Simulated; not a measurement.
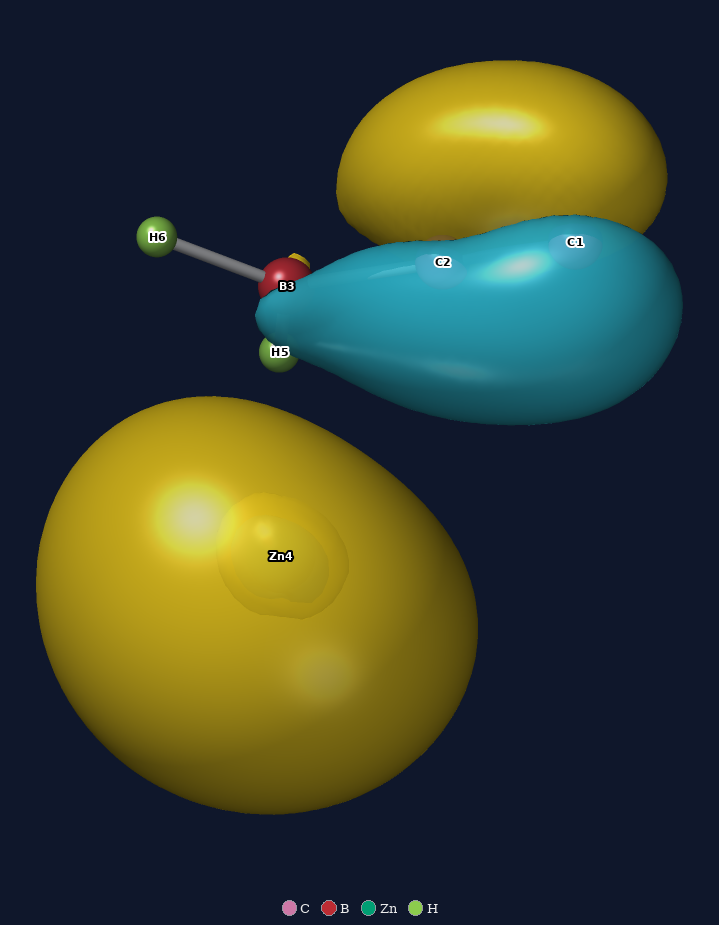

Figure 1: C₂H₂BZn (charge −1). The HOMO at ±0.08 Å⁻³ᐟ² (yellow and cyan are the two phases), seen at a tilt.

Geometry: B3LYP-D3(BJ)/def2-SVPD.

Computed with isolated molecule in a Gaussian basis; Kohn-Sham density functional theory, functional PBE0.

```json
{"atom": "C", "x (Å)": "0.0004", "y (Å)": "-0.5400", "z (Å)": "0.8254"}
{"atom": "C", "x (Å)": "1.0381", "y (Å)": "-0.1564", "z (Å)": "0.2121"}
{"atom": "B", "x (Å)": "2.2562", "y (Å)": "0.2890", "z (Å)": "-0.5043"}
{"atom": "Zn", "x (Å)": "3.3111", "y (Å)": "-1.7679", "z (Å)": "0.6750"}
{"atom": "H", "x (Å)": "3.0406", "y (Å)": "1.0908", "z (Å)": "-0.0267"}
{"atom": "H", "x (Å)": "2.5295", "y (Å)": "-0.0905", "z (Å)": "-1.6301"}
```

Describe this orbital and give its energy.

By Hirshfeld shares it lies mainly on Zn4 (about 60 %), C2 (about 20 %) and C1 (about 20 %). Its energy is −1.66 eV.

The run behind this (6 atoms in its input) took 4.5 s (wall time) on 2 threads of Intel Xeon at 2.7 GHz. The host was shared, so the time is rough. The program was a development build.
